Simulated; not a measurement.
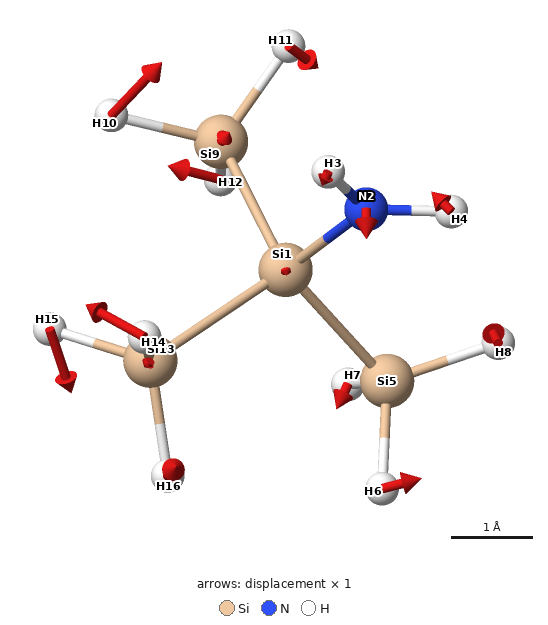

This is a relaxation of Si$_{4}$NH$_{11}$. The starting structure is drawn; red arrows show the displacements, at their true length. The two geometries are superimposed by the best rigid fit.

Style: ball-and-stick. Shown at a tilt.

The run prepares the start of a later molecular dynamics calculation, from a guessed geometry.

Computed with an electronic-structure code, RKS PBE0-D4/STO-3G. Settings: no spin polarisation; force threshold 0.02 eV/Å; at most 40 steps.

Atoms of which element are displaced furthest, and by how much?

Answer. Hydrogen: up to 1.07 Å, against 0.41 Å for nitrogen.

What did the optimiser do to the structure, and how much energy did it gain?

Answer. H10 moves most after the best rigid fit: 1.07 Å. By element the largest moves are H 1.07 Å, N 0.41 Å, Si 0.23 Å. Some distances before and after: Si1–Si9 2.218 → 2.262 Å, Si1–Si13 2.218 → 2.251 Å, Si1–N2 1.820 → 1.802 Å, Si13–H14 1.460 → 1.444 Å. Among the angles between lasting bonds that change: H3–N2–H4 120.0° → 102.4°, Si1–N2–H3 120.0° → 108.6°, N2–Si1–Si9 109.5° → 113.5°. Among other motions, groups turn about Si1–Si13 by about 45°, Si1–Si9 by about 35°, Si1–Si5 by about 25°. After 19 accepted moves (20 points after the start) the energy has fallen by 54.7 kJ/mol. The largest force component goes from 2.6 to 0.01 eV/Å. The line search rejected the trial step at point 8 of the run, counted from 0. The forces were under the threshold at step 12 (counted from 0), but the run went on from there. Cost: 75 s on 1 thread of Arm Neoverse V2 (shared host), peak memory 0.14 GiB.

Limits of the set-up: STO-3G is a minimal basis, so the numbers are rough.
